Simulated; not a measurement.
# Geometry relaxation, with input and output: CH$_{3}$AlF

- system: CH$_{3}$AlF, multiplicity 2
- method: r2SCAN/def2-SVP, UKS

Figures and captions count atoms from 1; the log counts them from 0 in places.

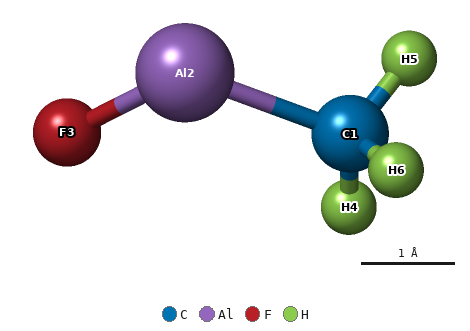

*The structure as given in the input (ball-and-stick view, seen at a tilt; atoms are numbered from 1 in the order of the input). Sticks mark near contacts.*

**Input file**
```yaml
crystal:
  periodic: [false, false, false]
  atoms:
    - {symbol: C, position_ang: [-0.566700, 1.412600, -0.858500]}
    - {symbol: Al, position_ang: [-0.288600, -0.445300, -0.364300]}
    - {symbol: F, position_ang: [-1.047300, -1.600600, -1.281300]}
    - {symbol: H, position_ang: [-1.184400, 1.517100, -1.752900]}
    - {symbol: H, position_ang: [-1.054000, 1.963400, -0.046800]}
    - {symbol: H, position_ang: [0.387100, 1.917300, -1.043800]}
basis:
  gaussian:
    orbitals: def2-SVP
magnetization:
  spin_polarized: true
  initial_magnetization: 1
hamiltonian:
  xc: {name: r2SCAN}
relax: {}
```

Launched with:
```bash
dft run molecule.yaml --threads 1 --pin off --max-ram 3480MiB --events-out events.jsonl --progress --plain --runs-dir runs
```

**What the program printed**
```
The last accepted step is kept in runs//last_step.txt (removed where the run ends without a failure and the disk answers)
Functional definition: r2SCAN
  name "r2SCAN"
  parameter k0 = 0.174
  parameter k1 = 0.065
  parameter a1 = 4.9479
  exchange = r2scan_x(k0 = k0, k1 = k1, a1 = a1)
  correlation = r2scan_c
673 factors; their error is unknown
mean field evaluation 1: about -10384.5643 eV, gradient 4.3e1 eV
mean field evaluation 2: about -10366.6250 eV, gradient 7.4e1 eV
mean field evaluation 4: about -10392.9140 eV, gradient 5.9e0 eV
mean field evaluation 8: about -10393.0789 eV, gradient 3.4e-2 eV
mean field evaluation 16: about -10393.0435 eV, gradient 8.7e-5 eV
mean field -10393.04350542 eV, -381.9373041662 hartree, gradient 8.7e-5 eV, S^2 0.752745; 0 other end points of the search recorded, 0 dependent functions left out
the calculation of the forces begins
reference -10393.04351981 eV, -381.9373046951 hartree; 16, 15 occupied and 45, 46 virtual orbitals, 673 factors
relax step   1: F+E_penalty+E_count = -10393.04350542 eV  Δ(F+E_penalty+E_count) = +0.000e0 eV  max|allowed force component| = 4.067e-1 eV/Å  Δτ_max = 0.0000 Å  (29 SCF iters, accepted)
these checks for a lower state are left out or cut short: starts, cluster_reference, orbital_swaps, neighbouring_geometries, increment
673 factors; their error is unknown
mean field -10393.05618322 eV, -381.9377700667 hartree, gradient 1.3e-5 eV, S^2 0.752875; 0 other end points of the search recorded, 0 dependent functions left out
the calculation of the forces begins
reference -10393.05619760 eV, -381.9377705953 hartree; 16, 15 occupied and 45, 46 virtual orbitals, 673 factors
relax step   2: F+E_penalty+E_count = -10393.05618322 eV  Δ(F+E_penalty+E_count) = -1.268e-2 eV  max|allowed force component| = 2.084e-1 eV/Å  Δτ_max = 0.0198 Å  (35 SCF iters, accepted)
these checks for a lower state are left out or cut short: starts, cluster_reference, orbital_swaps, neighbouring_geometries, increment
673 factors; their error is unknown
mean field -10393.05923012 eV, -381.9378820384 hartree, gradient 1.5e-5 eV, S^2 0.753010; 0 other end points of the search recorded, 0 dependent functions left out
the calculation of the forces begins
reference -10393.05924446 eV, -381.9378825654 hartree; 16, 15 occupied and 45, 46 virtual orbitals, 673 factors
relax step   3: F+E_penalty+E_count = -10393.05923012 eV  Δ(F+E_penalty+E_count) = -3.047e-3 eV  max|allowed force component| = 2.108e-2 eV/Å  Δτ_max = 0.0101 Å  (35 SCF iters, accepted)
these checks for a lower state are left out or cut short: starts, cluster_reference, orbital_swaps, neighbouring_geometries, increment
673 factors; their error is unknown
mean field evaluation 32: about -10393.0592 eV, gradient 1.2e-1 eV
mean field -10393.05927985 eV, -381.9378838659 hartree, gradient 2.7e-5 eV, S^2 0.753022; 0 other end points of the search recorded, 0 dependent functions left out
the calculation of the forces begins
reference -10393.05929418 eV, -381.9378843926 hartree; 16, 15 occupied and 45, 46 virtual orbitals, 673 factors
relax step   4: F+E_penalty+E_count = -10393.05927985 eV  Δ(F+E_penalty+E_count) = -4.973e-5 eV  max|allowed force component| = 5.329e-3 eV/Å  Δτ_max = 0.0031 Å  (27 SCF iters, accepted)
```

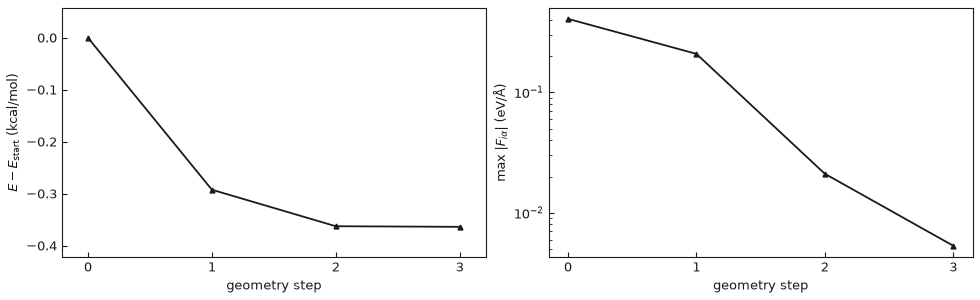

*Progress of the relaxation, step by step (the first geometry is step 0 here and step 1 in the log).*

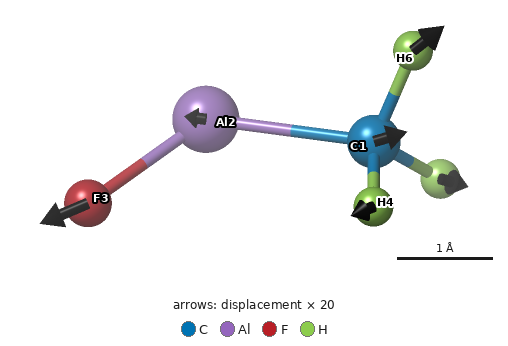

*The starting structure with the displacements as black arrows, magnified 20 times (ball-and-stick view, seen at a tilt). The two geometries are laid on each other by the best rigid fit.*

The energy falls by 0.36 kcal/mol in 3 geometry steps. Largest force component: 0.41 eV/Å at the start, 0.0053 eV/Å at the end. The largest move after the best rigid fit is that of F3, 0.028 Å. By element the largest moves are F 0.028 Å, H 0.022 Å, C 0.018 Å, Al 0.012 Å. Among the contacts that change: C1–Al2 1.943 → 1.969 Å, Al2–F3 1.659 → 1.677 Å, C1–H4 1.092 → 1.103 Å, C1–H5 1.095 → 1.103 Å. (Atoms are counted from 1 in the order of the input.)

```
673 factors; their error is unknown
mean field -10393.05927985 eV, -381.9378838659 hartree, gradient 2.7e-5 eV, S^2 0.753022; 1 other end points of the search recorded, 0 dependent functions left out
the calculation of the forces begins
reference -10393.05929418 eV, -381.9378843926 hartree; 16, 15 occupied and 45, 46 virtual orbitals, 673 factors
Total energy: -10393.05929418 eV, -381.9378843926 hartree
Atom 0 at    -0.562544     1.430316    -0.855338 Å, force     0.000026     0.005329    -0.000457 eV/Å
Atom 1 at    -0.286426    -0.456783    -0.364391 Å, force     0.000308    -0.001868    -0.000886 eV/Å
Atom 2 at    -1.056512    -1.626172    -1.286934 Å, force    -0.000352     0.002258     0.000382 eV/Å
Atom 3 at    -1.188221     1.505839    -1.760645 Å, force     0.001948    -0.002905     0.002693 eV/Å
Atom 4 at    -1.059795     1.976296    -0.035720 Å, force     0.000920    -0.001524    -0.002479 eV/Å
Atom 5 at     0.399597     1.935004    -1.044571 Å, force    -0.002851    -0.001289     0.000748 eV/Å
Dipole moment:     0.130839     0.312009     0.149577 e Å
```

**Trajectory as extended XYZ (Å, eV, eV/Å), 4 frames, from step=1 to step=4**
```
6
Properties=species:S:1:pos:R:3:forces:R:3 step=1 energy=-10393.04350
C    -0.5667    1.4126   -0.8585    0.0585   0.1792   0.0722
Al   -0.2886   -0.4453   -0.3643    0.2476   0.0505   0.3234
F    -1.0473   -1.6006   -1.2813   -0.2352  -0.4067  -0.2802
H    -1.1844    1.5171   -1.7529   -0.2198  -0.0567  -0.3173
H    -1.0540    1.9634   -0.0468   -0.1196   0.1193   0.2371
H     0.3871    1.9173   -1.0438    0.2685   0.1143  -0.0351
6
Properties=species:S:1:pos:R:3:forces:R:3 step=2 energy=-10393.05618
C    -0.5644    1.4232   -0.8566    0.0072   0.1455   0.0009
Al   -0.2915   -0.4513   -0.3684    0.1584   0.0479   0.2041
F    -1.0500   -1.6202   -1.2823   -0.1379  -0.2084  -0.1656
H    -1.1879    1.5120   -1.7588   -0.0552  -0.0159  -0.0793
H    -1.0562    1.9726   -0.0382   -0.0332   0.0162   0.0528
H     0.3962    1.9283   -1.0433    0.0607   0.0146  -0.0128
6
Properties=species:S:1:pos:R:3:forces:R:3 step=3 energy=-10393.05923
C    -0.5630    1.4301   -0.8557   -0.0051   0.0193  -0.0075
Al   -0.2881   -0.4569   -0.3652    0.0181   0.0148   0.0211
F    -1.0548   -1.6284   -1.2859   -0.0159  -0.0163  -0.0187
H    -1.1887    1.5089   -1.7609    0.0054  -0.0065   0.0079
H    -1.0590    1.9766   -0.0355    0.0013  -0.0058  -0.0037
H     0.3997    1.9343   -1.0444   -0.0038  -0.0055   0.0008
6
Properties=species:S:1:pos:R:3:forces:R:3 step=4 energy=-10393.05928
C    -0.5625    1.4303   -0.8553    0.0000   0.0053  -0.0005
Al   -0.2864   -0.4568   -0.3644    0.0003  -0.0019  -0.0009
F    -1.0565   -1.6262   -1.2869   -0.0004   0.0023   0.0004
H    -1.1882    1.5058   -1.7606    0.0019  -0.0029   0.0027
H    -1.0598    1.9763   -0.0357    0.0009  -0.0015  -0.0025
H     0.3996    1.9350   -1.0446   -0.0029  -0.0013   0.0007
```

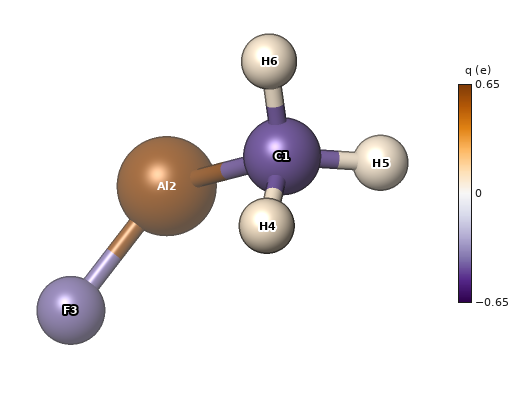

*Mulliken charges, as the colour of each atom (ball-and-stick view, seen at a tilt; atoms are numbered from 1 in the order of the input).*

By element: C −0.45, Al +0.62, F −0.41 and H +0.08 e.

**Key numbers**

- outcome: converged
- total energy: −381.937884 hartree
- basis functions: 61
- largest force: 0.005 eV/Å
- ⟨S²⟩: 0.753
- SCF solution under orbital rotations: stable
- dipole moment: 1.78 D
- hardware: 1 thread of Intel Xeon @ 2.90GHz (Ice Lake), 64 GiB of memory available, shared host
- wall time: 15 s
- peak memory: 0.18 GiB
